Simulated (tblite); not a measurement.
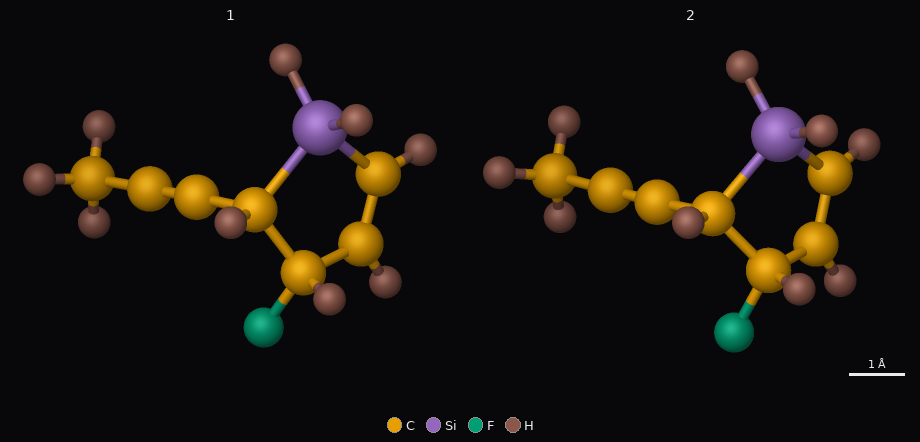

Two geometries of C7H9FSi, drawn at one scale. One is the start of a relaxation, the other its converged end. A ball-and-stick model, seen at a tilt.

All numbers below come from tblite 0.8.0, GFN2-xTB geometry optimisation, gas phase. 

> Which geometry has the lower energy?

Structure 1 is the relaxed one. After 76 geometry steps the energy has fallen by 8.48 kcal/mol. An H atom moves most after the best rigid fit: 0.39 Å. By element the largest moves are H 0.39 Å, F 0.34 Å, C 0.20 Å, Si 0.13 Å. Near-neighbour distances that change, for instance: C–C 1.447 → 1.499 Å, C–H 1.120 → 1.080 Å, C–Si 1.893 → 1.924 Å, C–C 1.474 → 1.447 Å. Among the angles between lasting bonds that change: Si–C–C 95.0° → 103.1°, Si–C–C 105.2° → 111.0°, H–C–H 114.6° → 108.8°. Cost: 1.1 s on 1 thread of Arm Neoverse N1, with other jobs on the host.
